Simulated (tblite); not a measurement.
**Run report: C₄H₅NOSe (charge −1), geometry relaxation (part 1 of 2)**

C₄H₅NOSe, charge −1, multiplicity 2, computed with GFN2-xTB geometry optimisation, gas phase (tblite 0.8.0).

It belongs to a series of runs on one base structure; here: electron added.

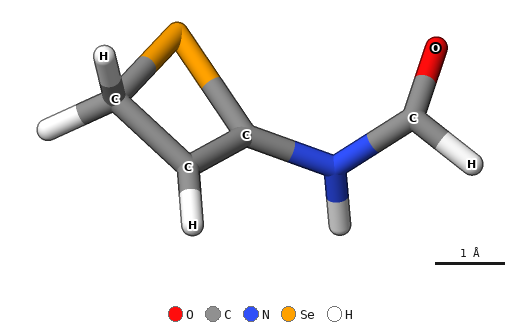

The structure as given in the input (stick view, seen at a tilt). Bond lengths as drawn: C–C 1.33 to 1.48 Å, C–H 1.08 to 1.13 Å, C–N 1.44 Å, C–O 1.40 Å, C–Se 1.89 to 1.91 Å and H–N 1.04 Å.

**Results in brief**

- outcome: converged
- total energy: −582.9150 eV
- hardware: 1 CPU thread, shared host
- wall time: 0.72 s
- peak memory: 0.17 GiB

**The input**
```
{"job": {"kind": "relax", "xc": "GFN2-xTB", "basis": "xTB"}, "charge": -1, "multiplicity": 2}
O      2.520500     1.606900     0.964700
C      2.211400     0.248600     0.820700
N      1.346400     0.029300    -0.307100
C     -0.073600     0.113600    -0.107200
C     -0.984600    -0.856300    -0.011200
C     -2.172500    -0.002900     0.201100
Se    -1.210900     1.629100     0.151100
H      3.143100    -0.365200     0.739200
H      1.705800    -0.170400    -1.261600
H     -0.887400    -1.927500    -0.089500
H     -2.967500    -0.132800    -0.577400
H     -2.629700    -0.172900     1.215900
```

The first line tells a small driver script what to run in tblite; the rest is the geometry in Å.

Command:
```bash
OMP_NUM_THREADS=1 python <driver script> task.json out
```

**Log**
```
step      E/eV     max force
  0    -580.12616    5.763
  1    -581.08142    2.358
  2    -581.30380    2.592
  3    -581.55701    1.209
  4    -581.68061    1.166
  5    -581.74044    0.721
  6    -581.79559    0.523
  7    -581.81708    0.514
  8    -581.88156    0.789
  9    -581.95604    1.196
 10    -582.06112    1.519
 11    -582.16481    1.380
 12    -582.27399    1.090
 13    -582.34661    0.976
 14    -582.42103    0.792
 15    -582.47311    0.748
 16    -582.51187    0.551
 17    -582.54506    0.738
 18    -582.57068    0.778
 19    -582.58949    0.356
 20    -582.60114    0.314
 21    -582.61673    0.492
 22    -582.63017    0.476
 23    -582.63854    0.470
 24    -582.64317    0.183
 25    -582.64701    0.218
 26    -582.65137    0.370
 27    -582.65656    0.367
 28    -582.66208    0.252
 29    -582.66842    0.247
 30    -582.67468    0.217
 31    -582.67964    0.277
 32    -582.68345    0.226
 33    -582.68727    0.170
 34    -582.69117    0.170
 35    -582.69435    0.185
 36    -582.69684    0.184
 37    -582.69889    0.208
 38    -582.70050    0.116
 39    -582.70155    0.078
 40    -582.70237    0.085
 41    -582.70343    0.100
 42    -582.70478    0.099
 43    -582.70594    0.080
 44    -582.70665    0.089
 45    -582.70716    0.093
 46    -582.70798    0.097
 47    -582.70963    0.141
 48    -582.71256    0.182
 49    -582.71632    0.210
 50    -582.71966    0.160
 51    -582.72223    0.117
 52    -582.72390    0.181
 53    -582.72552    0.157
 54    -582.72725    0.122
 55    -582.72922    0.127
 56    -582.73011    0.149
 57    -582.73138    0.138
 58    -582.73332    0.141
 59    -582.73433    0.144
 60    -582.73694    0.170
 61    -582.74109    0.201
 62    -582.74564    0.281
 63    -582.75012    0.563
 64    -582.75695    0.528
 65    -582.77295    0.464
 66    -582.79306    0.972
 67    -582.80884    0.418
 68    -582.81784    0.780
 69    -582.83433    0.368
 70    -582.84354    0.491
 71    -582.85414    0.414
 72    -582.86199    0.505
 73    -582.87029    0.281
 74    -582.87801    0.522
 75    -582.87741    0.486
 76    -582.88358    0.352
 77    -582.88692    0.243
 78    -582.88985    0.160
 79    -582.89297    0.284
 80    -582.89462    0.251
 81    -582.89638    0.160
 82    -582.89795    0.152
 83    -582.89932    0.129
 84    -582.90052    0.107
 85    -582.90143    0.105
 86    -582.90253    0.104
 87    -582.90407    0.150
 88    -582.90616    0.156
 89    -582.90798    0.136
 90    -582.90924    0.104
 91    -582.91010    0.116
 92    -582.91097    0.100
 93    -582.91182    0.093
 94    -582.91264    0.054
 95    -582.91323    0.046
 96    -582.91359    0.055
 97    -582.91380    0.042
 98    -582.91396    0.053
 99    -582.91410    0.055
100    -582.91423    0.045
101    -582.91434    0.037
102    -582.91440    0.024
103    -582.91444    0.015
104    -582.91447    0.015
105    -582.91450    0.025
106    -582.91455    0.026
107    -582.91461    0.025
108    -582.91467    0.029
109    -582.91473    0.022
110    -582.91478    0.020
111    -582.91484    0.019
112    -582.91489    0.017
113    -582.91492    0.014
114    -582.91494    0.014
115    -582.91496    0.013
116    -582.91498    0.011
117    -582.91499    0.012
118    -582.91500    0.007
```

**Trajectory as extended XYZ (Å, eV, eV/Å), 39 of the 119 frames kept, from step=0 to step=118**
```
12
Properties=species:S:1:pos:R:3:forces:R:3 step=0 energy=-580.12616
O     2.5205    1.6069    0.9647   -1.0290  -4.3180   0.4760
C     2.2114    0.2486    0.8207    1.9140   5.2740  -1.3150
N     1.3464    0.0293   -0.3071   -2.6950  -0.8500   0.2380
C    -0.0736    0.1136   -0.1072    4.3960  -1.5450  -0.8350
C    -0.9846   -0.8563   -0.0112    0.6040   0.5100  -0.2610
C    -2.1725   -0.0029    0.2011   -2.6670  -1.9880   0.6250
Se   -1.2109    1.6291    0.1511    0.1480   2.5240   0.0330
H     3.1431   -0.3652    0.7392   -0.5540  -0.1190   0.2880
H     1.7058   -0.1704   -1.2616   -0.3410   0.1150   0.9160
H    -0.8874   -1.9275   -0.0895   -0.0950   0.0840   0.0240
H    -2.9675   -0.1328   -0.5774    0.3000   0.1840   0.5440
H    -2.6297   -0.1729    1.2159    0.0190   0.1280  -0.7330
12
Properties=species:S:1:pos:R:3:forces:R:3 step=3 energy=-581.55701
O     2.4933    1.5386    1.0279   -0.2970   0.0610   0.6860
C     2.2837    0.3729    0.6901    0.5410   0.4240  -0.9940
N     1.3349   -0.0253   -0.2895    0.7150  -0.5870   0.6270
C     0.0166    0.0358   -0.1288   -0.5380   0.8710   0.3360
C    -0.9639   -0.8297   -0.0232   -0.4170  -0.5700   0.0090
C    -2.2265   -0.0874    0.2158    0.4210   0.3280  -0.1820
Se   -1.2173    1.7593    0.1526   -0.2230   0.3090  -0.0500
H     3.1055   -0.3759    0.7556   -0.0380  -0.1510   0.0380
H     1.6870   -0.1697   -1.2131    0.3480  -0.3620  -0.6350
H    -0.8923   -1.9143   -0.0881   -0.0280   0.0520   0.0000
H    -2.9739   -0.1297   -0.5646   -0.2290  -0.1410  -0.0680
H    -2.6460   -0.1753    1.2040   -0.2560  -0.2340   0.2340
12
Properties=species:S:1:pos:R:3:forces:R:3 step=6 energy=-581.79559
O     2.4560    1.5298    1.1078   -0.3040  -0.2660   0.0880
C     2.3614    0.4340    0.5786   -0.2290  -0.1970  -0.0440
N     1.3679   -0.1058   -0.2651   -0.0190   0.0220  -0.0160
C     0.0073    0.0721   -0.1059    0.3910   0.0800   0.0580
C    -0.9647   -0.8267   -0.0269    0.0530   0.3230   0.0640
C    -2.2275   -0.0823    0.2136   -0.0260   0.2240   0.0200
Se   -1.2418    1.8218    0.1477   -0.2240  -0.2210  -0.0470
H     3.0991   -0.3820    0.7586    0.4110   0.2450  -0.2100
H     1.6996   -0.2052   -1.2263   -0.1020  -0.3140   0.1730
H    -0.8956   -1.9161   -0.0885    0.0150   0.2820   0.0010
H    -2.9922   -0.1425   -0.5619    0.0180  -0.0720   0.0560
H    -2.6681   -0.1978    1.2070    0.0160  -0.1050  -0.1430
12
Properties=species:S:1:pos:R:3:forces:R:3 step=9 energy=-581.95604
O     2.3528    1.4646    1.1749   -0.1770  -0.2680   0.0020
C     2.3738    0.4206    0.5393   -0.1030  -0.2380   0.3240
N     1.3830   -0.1570   -0.2600    0.5010   0.3460   0.1930
C     0.0475    0.1330   -0.0652   -0.0830  -0.9680  -0.2230
C    -0.9440   -0.7535   -0.0139    0.1050  -0.1110  -0.0570
C    -2.2205   -0.0023    0.2111    0.1790  -0.7430  -0.0480
Se   -1.3242    1.7965    0.1330   -0.6790   0.9820   0.0670
H     3.2038   -0.3232    0.6977    0.0950   0.3110  -0.5050
H     1.6958   -0.3176   -1.2197   -0.1320  -0.3430   0.1910
H    -0.8936   -1.8560   -0.0886    0.0120   0.5470   0.0360
H    -2.9967   -0.1682   -0.5498    0.2210   0.2280  -0.0310
H    -2.6765   -0.2376    1.1798    0.0620   0.2580   0.0500
12
Properties=species:S:1:pos:R:3:forces:R:3 step=12 energy=-582.27399
O     2.1708    1.3041    1.2880    0.5570  -0.3760   0.0120
C     2.3940    0.3879    0.5146    0.1970   0.2140   0.8690
N     1.4558   -0.2125   -0.2410   -0.3840   0.0680  -0.0570
C     0.1335    0.1433   -0.0314   -0.3550   0.4710  -0.2080
C    -0.9104   -0.6488    0.0003   -0.0020  -0.1990  -0.1160
C    -2.2061    0.0202    0.2066    0.0190   0.1580  -0.0200
Se   -1.5389    1.8923    0.1166   -0.4430   0.2730   0.0990
H     3.3763   -0.1766    0.5333   -0.1990   0.4220  -0.4460
H     1.6709   -0.5489   -1.1667    0.3130  -0.4050  -0.1040
H    -0.8880   -1.7110   -0.0855    0.0590  -1.0880  -0.0430
H    -2.9757   -0.1824   -0.5392    0.1290   0.1290  -0.4750
H    -2.6808   -0.2682    1.1432    0.1080   0.3330   0.4890
12
Properties=species:S:1:pos:R:3:forces:R:3 step=16 energy=-582.51187
O     2.1863    1.2259    1.3799    0.2900  -0.4550   0.1120
C     2.3884    0.3515    0.5608    0.0850   0.4350  -0.2050
N     1.4552   -0.1942   -0.2457   -0.0950   0.2030   0.0030
C     0.1178    0.1743   -0.0639   -0.2060  -0.2940  -0.1270
C    -0.9028   -0.6603   -0.0124   -0.1740   0.1020   0.0280
C    -2.2085    0.0300    0.2051    0.1320  -0.0660  -0.1260
Se   -1.6918    1.9590    0.1277    0.0530  -0.4510   0.0010
H     3.4208   -0.0640    0.3985   -0.1990  -0.0050  -0.1410
H     1.7019   -0.6814   -1.1119    0.1010   0.0240   0.4510
H    -0.8752   -1.7687   -0.0863    0.0200   0.3900   0.0660
H    -2.9359   -0.1606   -0.5939   -0.0190  -0.0230   0.1320
H    -2.6549   -0.2122    1.1807    0.0100   0.1400  -0.1940
12
Properties=species:S:1:pos:R:3:forces:R:3 step=19 energy=-582.58949
O     2.2369    1.1669    1.4454    0.0500  -0.0940   0.0140
C     2.3912    0.3766    0.5380    0.1480   0.1130   0.3030
N     1.4404   -0.1611   -0.2437    0.0820   0.1480   0.0300
C     0.0982    0.1652   -0.0929    0.0370   0.1910   0.0950
C    -0.9184   -0.6642   -0.0171    0.0590   0.0790  -0.0230
C    -2.2083    0.0305    0.1930   -0.1310  -0.1090  -0.0490
Se   -1.7351    1.9326    0.1312    0.2710   0.0860  -0.1050
H     3.4123   -0.0289    0.3272   -0.0390  -0.0510  -0.2960
H     1.7294   -0.7279   -1.0351   -0.0050  -0.0640  -0.0030
H    -0.8698   -1.7577   -0.0777   -0.0700  -0.0410   0.0590
H    -2.9294   -0.1583   -0.6023   -0.2520  -0.1420   0.0180
H    -2.6463   -0.1744    1.1728   -0.1500  -0.1150  -0.0420
12
Properties=species:S:1:pos:R:3:forces:R:3 step=22 energy=-582.63017
O     2.2729    1.1213    1.5009    0.1860   0.1460   0.1430
C     2.4121    0.3951    0.5462   -0.1820  -0.4030  -0.1770
N     1.4466   -0.1228   -0.2384   -0.0410   0.0030  -0.0140
C     0.0949    0.1855   -0.0920    0.0830   0.1060   0.1100
C    -0.9195   -0.6501   -0.0221    0.0190  -0.0700  -0.0240
C    -2.2244    0.0205    0.1760   -0.0540   0.1010   0.0070
Se   -1.7218    1.9240    0.1139    0.1050   0.1120  -0.1260
H     3.4078   -0.0112    0.2391    0.1340   0.1340  -0.0080
H     1.7410   -0.7642   -0.9785   -0.1510   0.1870   0.1010
H    -0.8763   -1.7424   -0.0624    0.0270  -0.1280   0.0120
H    -2.9657   -0.1821   -0.6001   -0.0620  -0.0740  -0.0460
H    -2.6665   -0.1742    1.1561   -0.0650  -0.1130   0.0220
12
Properties=species:S:1:pos:R:3:forces:R:3 step=25 energy=-582.64701
O     2.3062    1.1216    1.5094    0.0930  -0.1610  -0.0980
C     2.4096    0.3809    0.5540    0.1470   0.1340   0.0890
N     1.4380   -0.1028   -0.2347   -0.0570  -0.0560   0.0860
C     0.0874    0.1955   -0.0803   -0.1220  -0.0740   0.0780
C    -0.9201   -0.6550   -0.0250   -0.0780  -0.0050   0.0350
C    -2.2323    0.0198    0.1710    0.0320  -0.0340  -0.0140
Se   -1.6895    1.9232    0.0963   -0.0510  -0.0100  -0.0920
H     3.4090   -0.0084    0.2230    0.0140   0.0540   0.0130
H     1.7301   -0.7437   -0.9693   -0.1380   0.0540  -0.0470
H    -0.8765   -1.7530   -0.0571    0.0460   0.0710  -0.0080
H    -2.9826   -0.1945   -0.6008    0.0910   0.0260   0.0160
H    -2.6780   -0.1843    1.1522    0.0230   0.0020  -0.0590
12
Properties=species:S:1:pos:R:3:forces:R:3 step=28 energy=-582.66208
O     2.3515    1.0883    1.5323    0.0430  -0.1360  -0.0840
C     2.4284    0.3729    0.5536    0.0060   0.2180   0.1270
N     1.4252   -0.0980   -0.2086    0.0720  -0.0880   0.0800
C     0.0716    0.1989   -0.0510    0.1710   0.0380   0.0930
C    -0.9318   -0.6558   -0.0208    0.1300   0.0780   0.0500
C    -2.2369    0.0199    0.1629   -0.0820   0.0000  -0.0080
Se   -1.6920    1.9291    0.0578   -0.0880  -0.1300  -0.0260
H     3.4297    0.0223    0.1868   -0.1220  -0.0480  -0.0790
H     1.6906   -0.7349   -0.9551   -0.0710   0.0530  -0.0770
H    -0.8667   -1.7461   -0.0524   -0.0270  -0.1040  -0.0070
H    -2.9818   -0.2041   -0.6039   -0.0210   0.0210  -0.1300
H    -2.6865   -0.1932    1.1372   -0.0100   0.0980   0.0630
12
Properties=species:S:1:pos:R:3:forces:R:3 step=31 energy=-582.67964
O     2.4275    1.0307    1.5748   -0.0170   0.1470   0.1210
C     2.4572    0.3821    0.5532   -0.0700  -0.2340  -0.1300
N     1.4199   -0.0996   -0.1596    0.0160  -0.0020  -0.0140
C     0.0695    0.2079    0.0008    0.0680  -0.0180   0.1340
C    -0.9326   -0.6508   -0.0079    0.0440  -0.0380   0.0660
C    -2.2507    0.0157    0.1469    0.0630  -0.0400  -0.0280
Se   -1.7159    1.9195    0.0027   -0.0680  -0.0210   0.0240
H     3.4357    0.0605    0.1118   -0.0540  -0.0310  -0.0820
H     1.6350   -0.7217   -0.9345    0.1000   0.1190  -0.0300
H    -0.8580   -1.7459   -0.0452   -0.0440   0.0540   0.0040
H    -2.9851   -0.2156   -0.6292    0.0090  -0.0450  -0.0570
H    -2.7013   -0.1834    1.1249   -0.0470   0.1090  -0.0090
12
Properties=species:S:1:pos:R:3:forces:R:3 step=34 energy=-582.69117
O     2.4680    1.0170    1.5848   -0.0510  -0.0400  -0.0360
C     2.4655    0.3704    0.5572    0.0670   0.0370   0.0490
N     1.4156   -0.1063   -0.1320   -0.0250   0.0310  -0.0010
C     0.0751    0.2048    0.0552   -0.1350  -0.0640   0.0310
C    -0.9263   -0.6545    0.0128   -0.1160  -0.0140   0.0490
C    -2.2516    0.0066    0.1369   -0.0060   0.0260   0.0060
Se   -1.7319    1.9063   -0.0249   -0.0010   0.0970   0.0190
H     3.4250    0.0655    0.0755    0.0860  -0.0630  -0.0650
H     1.6124   -0.6770   -0.9484    0.1250   0.0510  -0.0360
H    -0.8589   -1.7480   -0.0434    0.0060   0.0210   0.0120
H    -2.9776   -0.2257   -0.6526    0.1060  -0.1040   0.0830
H    -2.7141   -0.1599    1.1178   -0.0560   0.0220  -0.1120
12
Properties=species:S:1:pos:R:3:forces:R:3 step=37 energy=-582.69889
O     2.4884    1.0091    1.5881    0.0430  -0.1570  -0.1290
C     2.4750    0.3631    0.5583   -0.0380   0.1430   0.0800
N     1.4106   -0.1054   -0.1176    0.0250   0.0120   0.0200
C     0.0688    0.1971    0.0915    0.0670  -0.0170  -0.0910
C    -0.9338   -0.6589    0.0317    0.0400   0.0240   0.0290
C    -2.2538    0.0059    0.1316   -0.0400   0.0820   0.0330
Se   -1.7343    1.9087   -0.0388   -0.0050   0.0160   0.0070
H     3.4248    0.0578    0.0491    0.0120   0.0050   0.0480
H     1.6158   -0.6372   -0.9591   -0.0050   0.0260  -0.0140
H    -0.8612   -1.7479   -0.0397   -0.0250  -0.0690   0.0210
H    -2.9653   -0.2485   -0.6579    0.0200  -0.0630  -0.0520
H    -2.7337   -0.1447    1.1014   -0.0930  -0.0030   0.0460
12
Properties=species:S:1:pos:R:3:forces:R:3 step=40 energy=-582.70237
O     2.5082    0.9952    1.5934    0.0250   0.0080   0.0430
C     2.4799    0.3695    0.5550    0.0330  -0.0760  -0.0200
N     1.4109   -0.1041   -0.1089    0.0140   0.0020  -0.0610
C     0.0691    0.1924    0.0971    0.0000   0.0240  -0.0350
C    -0.9361   -0.6606    0.0428    0.0000   0.0100   0.0260
C    -2.2587    0.0099    0.1315    0.0110  -0.0490   0.0130
Se   -1.7392    1.9119   -0.0457   -0.0030  -0.0290  -0.0010
H     3.4248    0.0572    0.0361   -0.0120   0.0530   0.0420
H     1.6163   -0.6197   -0.9597   -0.0090   0.0060  -0.0390
H    -0.8648   -1.7532   -0.0344   -0.0460   0.0430   0.0500
H    -2.9572   -0.2638   -0.6662    0.0300   0.0090  -0.0020
H    -2.7519   -0.1355    1.0977   -0.0420   0.0010  -0.0150
12
Properties=species:S:1:pos:R:3:forces:R:3 step=43 energy=-582.70594
O     2.5257    0.9727    1.6026   -0.0460  -0.0390   0.0090
C     2.4880    0.3607    0.5549    0.0580   0.0110   0.0140
N     1.4159   -0.1041   -0.1114   -0.0160   0.0290  -0.0140
C     0.0746    0.1928    0.0991   -0.0700   0.0220   0.0120
C    -0.9351   -0.6556    0.0633   -0.0400   0.0010   0.0120
C    -2.2617    0.0098    0.1348   -0.0080  -0.0420  -0.0130
Se   -1.7522    1.9108   -0.0544    0.0120  -0.0030  -0.0060
H     3.4327    0.0709    0.0273   -0.0100  -0.0090  -0.0110
H     1.6128   -0.6023   -0.9733    0.0300  -0.0020  -0.0530
H    -0.8781   -1.7482   -0.0176    0.0170   0.0050   0.0780
H    -2.9392   -0.2807   -0.6771    0.0290   0.0440   0.0290
H    -2.7822   -0.1274    1.0902    0.0430  -0.0170  -0.0570
12
Properties=species:S:1:pos:R:3:forces:R:3 step=47 energy=-582.70963
O     2.5275    0.9440    1.6149   -0.0120  -0.0460  -0.0060
C     2.4938    0.3542    0.5540   -0.1390   0.0140  -0.0170
N     1.4168   -0.0908   -0.1246    0.0000  -0.0270  -0.0180
C     0.0693    0.1998    0.0913    0.1040  -0.0510  -0.0330
C    -0.9379   -0.6531    0.0820    0.0910  -0.0130  -0.0140
C    -2.2640    0.0066    0.1344    0.0300   0.0810  -0.0090
Se   -1.7539    1.9080   -0.0597   -0.0030   0.0230  -0.0120
H     3.4368    0.0773    0.0190   -0.0080  -0.0130  -0.0060
H     1.6218   -0.5869   -0.9901   -0.0590   0.0870   0.0550
H    -0.8843   -1.7457    0.0261    0.0570  -0.0360   0.0680
H    -2.9249   -0.2849   -0.6846   -0.0530   0.0020  -0.0870
H    -2.8000   -0.1293    1.0760   -0.0090  -0.0200   0.0800
12
Properties=species:S:1:pos:R:3:forces:R:3 step=50 energy=-582.71966
O     2.5355    0.8451    1.6478   -0.0240   0.0310   0.0570
C     2.4952    0.3378    0.5449   -0.0390  -0.0940   0.0090
N     1.4148   -0.0629   -0.1531    0.0220  -0.0850  -0.0160
C     0.0669    0.2052    0.0808    0.0570  -0.1000  -0.1010
C    -0.9329   -0.6533    0.1439    0.0250  -0.0030  -0.0660
C    -2.2648    0.0026    0.1273    0.0330   0.0610   0.0050
Se   -1.7612    1.9039   -0.0927    0.0150   0.0080  -0.0010
H     3.4390    0.0882   -0.0060   -0.0700   0.0340  -0.0240
H     1.6180   -0.4950   -1.0523   -0.0990   0.1040   0.0700
H    -0.8813   -1.7493    0.1874    0.0900   0.0740   0.0080
H    -2.8810   -0.2858   -0.7309    0.0090  -0.0710   0.0270
H    -2.8469   -0.1374    1.0416   -0.0190   0.0410   0.0330
12
Properties=species:S:1:pos:R:3:forces:R:3 step=53 energy=-582.72552
O     2.5492    0.7818    1.6694   -0.0510  -0.0780  -0.0650
C     2.4975    0.3156    0.5454    0.0770   0.0250   0.1130
N     1.4131   -0.0614   -0.1566    0.0190  -0.0730  -0.0240
C     0.0719    0.1928    0.0818   -0.1210   0.0850  -0.0520
C    -0.9307   -0.6541    0.1820   -0.0540   0.0380  -0.0150
C    -2.2631    0.0043    0.1225   -0.0390  -0.0770   0.0010
Se   -1.7666    1.9028   -0.1246    0.0450  -0.0290   0.0030
H     3.4334    0.0992   -0.0300   -0.0450   0.0330  -0.0040
H     1.5913   -0.4054   -1.0947    0.0370   0.0280   0.0050
H    -0.8674   -1.7435    0.2836    0.0160   0.0180  -0.0140
H    -2.8448   -0.3022   -0.7582    0.0340  -0.0440   0.1330
H    -2.8826   -0.1305    1.0183    0.0830   0.0730  -0.0800
12
Properties=species:S:1:pos:R:3:forces:R:3 step=56 energy=-582.73011
O     2.5290    0.7532    1.6811    0.0000  -0.1160  -0.0940
C     2.4929    0.3025    0.5500   -0.0910   0.0520   0.0210
N     1.4144   -0.0623   -0.1715   -0.0650   0.0100   0.0810
C     0.0663    0.1976    0.0504   -0.0130  -0.0180   0.0070
C    -0.9308   -0.6507    0.1919    0.1030   0.0040   0.0290
C    -2.2608    0.0038    0.1234    0.0190  -0.0240  -0.0060
Se   -1.7587    1.8995   -0.1249    0.0180   0.0160  -0.0500
H     3.4267    0.1036   -0.0320    0.0280   0.0300   0.0600
H     1.6004   -0.3749   -1.1166    0.0540   0.0030  -0.0610
H    -0.8587   -1.7356    0.3338    0.0020   0.0460  -0.0370
H    -2.8302   -0.3143   -0.7539   -0.0730  -0.0440  -0.0420
H    -2.8892   -0.1231    1.0069    0.0180   0.0420   0.0920
```

Hardware: one thread of Arm Neoverse V1. The machine was shared with other jobs.
